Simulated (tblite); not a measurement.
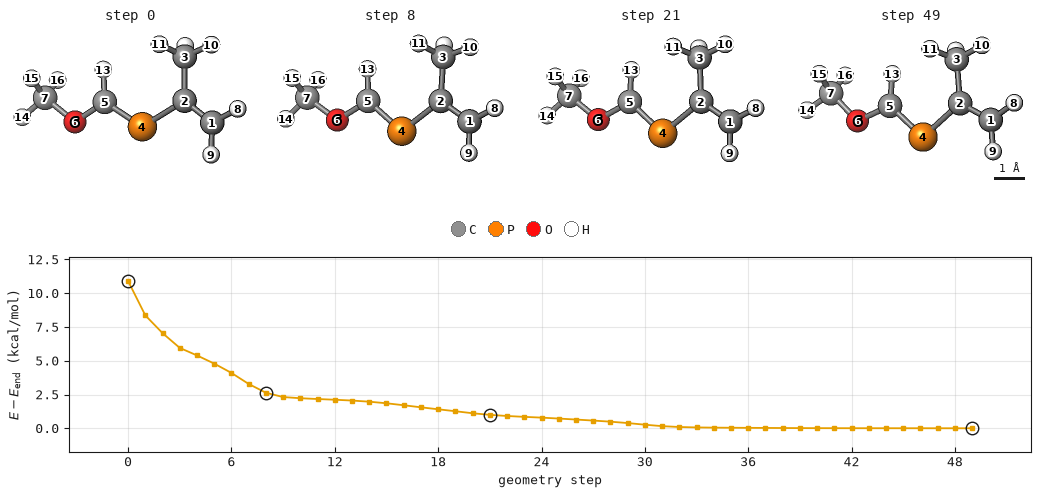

Frames of a relaxation of C5H9OP, marked on the history of the run. The picture is a ball-and-stick view, seen at a tilt.

All numbers below come from GFN2-xTB geometry optimisation, gas phase in tblite 0.8.0. 

Q: Describe the path.

A: After 49 geometry steps the energy has fallen by 10.9 kcal/mol. The largest moves after the best rigid fit, 0.40 Å, are those of H atoms. Largest moves by element: H 0.40 Å, P 0.35 Å, C 0.33 Å, O 0.11 Å. Among the contacts that change: C–O 1.430 → 1.406 Å, C–P 1.708 → 1.684 Å, C–P 1.851 → 1.829 Å, C–O 1.336 → 1.356 Å. Bond angles that change, for instance: C–P–C 121.9° → 102.0°, C–C–P 117.9° → 122.7°, C–C–C 125.0° → 121.3°. The run took 0.24 s on 1 thread of Arm Neoverse V2, with other jobs on the host. From step 0 to 8: an H atom moves most (0.16 Å), energy −8.27 kcal/mol. From step 8 to 21: H atoms move most (0.23 Å), energy −1.64 kcal/mol. From step 21 to 49: H atoms move most (0.19 Å), energy −0.99 kcal/mol.
